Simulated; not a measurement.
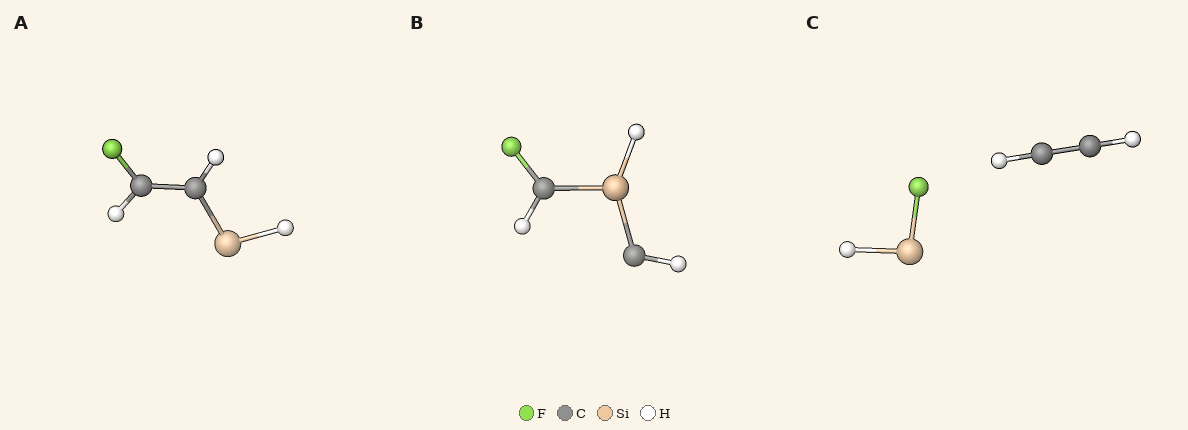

3 stationary structures of one formula. Geometries: PBE-D4/def2-SVP. Electronic energies: PBE-D4/def2-SVP, without zero-point energy. No frequency run is at hand to confirm each as a minimum. Each is one conformer, not always the lowest.

Which structure is the most stable?

Answer. A is lowest (Cs); C lies 12.0 kcal/mol above it (Cs), B lies 72.4 kcal/mol above it.

Timing: 3 timed runs behind this (inputs of 7 atoms) took 7 to 33 s of wall time each, on 2 threads of Arm Neoverse V2. The hosts were shared, and the program was a development build.
